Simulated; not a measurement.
# Calculations on CH$_{9}$BSi

**1. Relaxation**

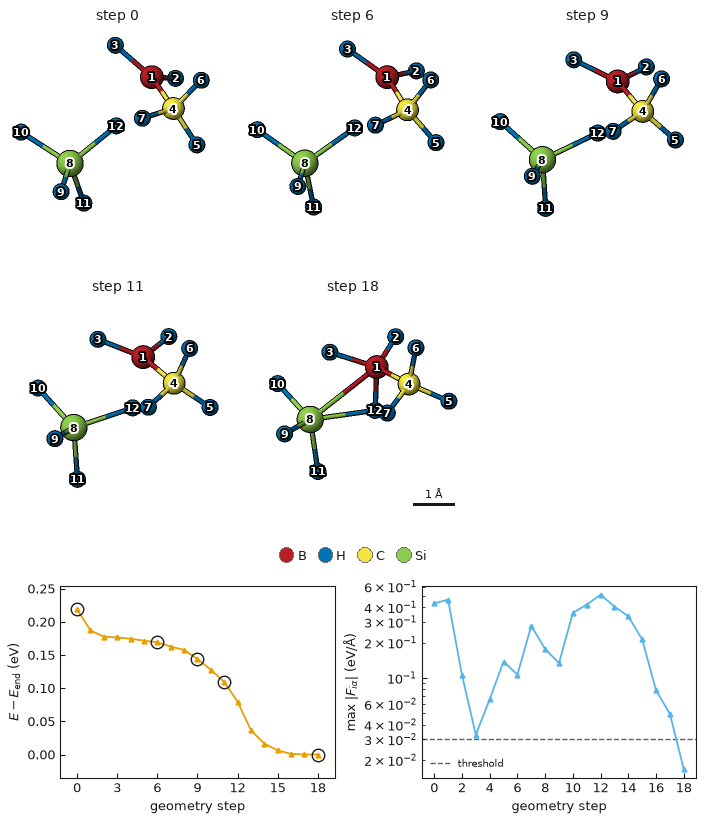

Frames of a relaxation of CH₉BSi, marked on the history of the run. Style: ball-and-stick. Shown from a free direction.

The run was meant to prepare an end point of a later path (reaction) calculation, from a guessed geometry; whether the relaxed structure still is that end point isn't judged here.

Computed with an electronic-structure code, RKS PBE0/6-31G*.

Input file:
```yaml
crystal:
  periodic: [false, false, false]
  atoms:
    - { symbol: B, position_ang: [-0.149639, 0.361854, 0.097691] }
    - { symbol: H, position_ang: [-0.213771, 0.690014, 1.242621] }
    - { symbol: H, position_ang: [0.939657, 0.336148, -0.410241] }
    - { symbol: C, position_ang: [-1.440507, 0.202719, -0.777477] }
    - { symbol: H, position_ang: [-2.339347, -0.0779, -0.220969] }
    - { symbol: H, position_ang: [-1.632422, 1.20257, -1.201827] }
    - { symbol: H, position_ang: [-1.324275, -0.461172, -1.640414] }
    - { symbol: Si, position_ang: [0.235324, -2.621004, 1.008137] }
    - { symbol: H, position_ang: [-0.505967, -3.228044, -0.126531] }
    - { symbol: H, position_ang: [1.691053, -2.881564, 0.874767] }
    - { symbol: H, position_ang: [-0.267554, -3.156309, 2.301265] }
    - { symbol: H, position_ang: [0.008549, -1.157113, 1.022077] }
basis:
  gaussian: { orbitals: "6-31G*" }
hamiltonian:
  xc: pbe0
relax:
  f_tol: 0.03
  max_steps: 50
```

Run as
```bash
dft run input.yaml --threads 1 --pin off --max-ram 2048MiB --backend cpu --events-out ev --progress --plain --runs-dir out
```

Q: Describe the path.

A: H3 moves most after the best rigid fit: 1.03 Å. By element the largest moves are H 1.03 Å, B 0.56 Å, Si 0.46 Å, C 0.17 Å. Near-neighbour distances that change, for instance: H3–Si8 3.354 → 1.948 Å, B1–Si8 3.142 → 2.201 Å, B1–H12 1.785 → 1.319 Å, Si8–H12 1.481 → 1.621 Å. New bonds form, among them: B1–H12 (1.79 → 1.32 Å), B1–Si8 (3.14 → 2.20 Å). Bond angles that change, for instance: H11–Si8–H12 107.2° → 88.1°, H9–Si8–H12 109.6° → 120.0°, H2–B1–H3 117.4° → 107.1°. After 18 geometry steps the energy has fallen by 0.219 eV. The largest force component goes from 0.43 to 0.017 eV/Å. From step 0 to 6: H2 moves most (0.25 Å), energy −0.050 eV. From step 6 to 9: H3 moves most (0.34 Å), energy −0.025 eV. From step 9 to 11: H10 moves most (0.30 Å), energy −0.035 eV. From step 11 to 18: H3 moves most (0.33 Å), energy −0.109 eV.

**2. Relaxation**

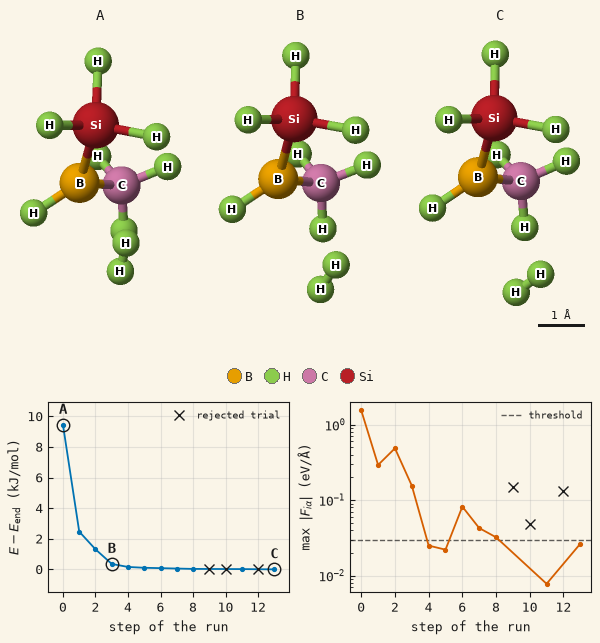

Frames of a relaxation of CH9BSi, marked on the history of the run. A ball-and-stick model, seen from a free direction.

The run was meant to prepare an end point of a later path (reaction) calculation, from a guessed geometry; whether the relaxed structure still is that end point isn't judged here.

The calculation used an electronic-structure code, RKS PBE0/6-31G*. Set-up: no spin polarisation; force threshold 0.03 eV/Å; at most 50 steps.

What happens along the run?

The energy falls by 9.44 kJ/mol in 10 accepted moves (13 points after the start). Largest force component: 1.5 eV/Å at the start, 0.026 eV/Å at the end. The line search rejected the trial steps at points 9, 10, 12 of the run, counted from 0. The forces were under the threshold at step 4 (counted from 0), but the run went on from there. An H atom moves most after the best rigid fit: 0.78 Å. Largest moves by element: H 0.78 Å, Si 0.16 Å, B 0.14 Å, C 0.10 Å. Near-neighbour distances that change, for instance: B–Si 1.977 → 2.029 Å, H–H 0.711 → 0.745 Å, B–C 1.568 → 1.561 Å. From step 0 to 3: an H atom moves most (0.54 Å), energy −9.09 kJ/mol. From step 3 to 13: an H atom moves most (0.24 Å), energy −0.35 kJ/mol.

```
step  E − E(0), kJ/mol  largest force component, eV/Å      note
   0              0.00                         1.5477          
   1             -6.98                         0.2928          
   2             -8.13                         0.4867          
   3             -9.09                         0.1558          
   4             -9.29                         0.0250          
   5             -9.34                         0.0220          
   6             -9.37                         0.0820          
   7             -9.39                         0.0426          
   8             -9.42                         0.0322          
   9             -9.39                         0.1506  rejected
  10             -9.39                         0.0490  rejected
  11             -9.43                         0.0078          
  12             -9.42                         0.1302  rejected
  13             -9.44                         0.0264
```

**3. Path**

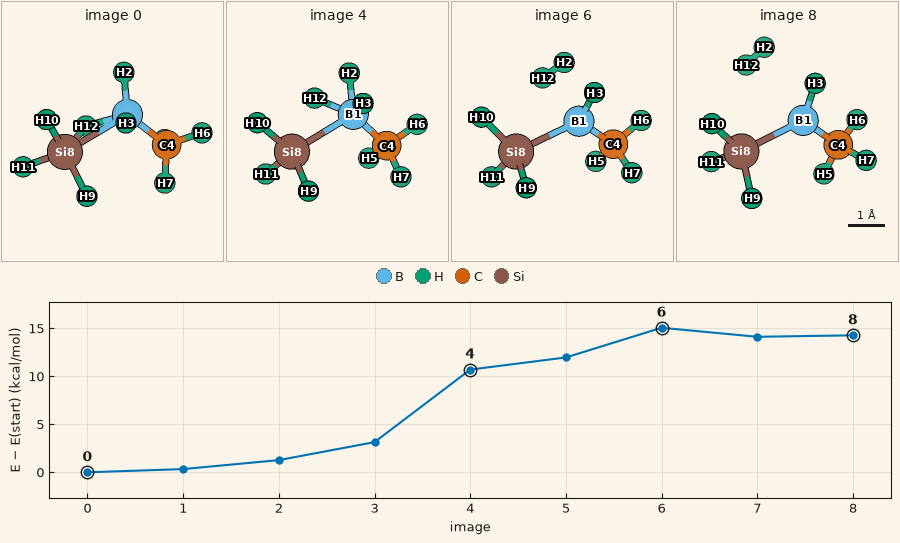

A search for the minimum-energy path of CH9BSi by the nudged elastic band. Images are numbered from 0 (start) to 8 (end). Style: ball-and-stick. Shown at a tilt.

Theory: RKS PBE0/6-31G*. Settings: 7 movable images; climbing image; force threshold 0.03 eV/Å; iteration limit 60; starting path through a guess of the saddle point.

**Read off the barrier and say what moves.**

Breaking: B1–H12 (1.32 → 1.92 at the top → 3.04 Å), B1–H2 (1.20 → 1.96 at the top → 2.98 Å), Si8–H12 (1.62 → 2.72 at the top → 3.57 Å). Forming: H2–H12 (1.89 → 0.76 at the top → 0.75 Å). Forward barrier 15.1 kcal/mol, backward barrier 0.8 kcal/mol, with image 6 at the top; the reaction energy is +14.3 kcal/mol. The band converged in 27 iterations. The largest component of the band force went from 13 to 0.016 eV/Å. The climbing image converged on the top of the path. Its vibrational analysis gives one imaginary mode (304i cm⁻¹), as a transition state must have.

Cost: 6.2 min on 1 thread of AMD EPYC 7B13 (Zen 3) (shared host), peak memory 0.15 GiB.
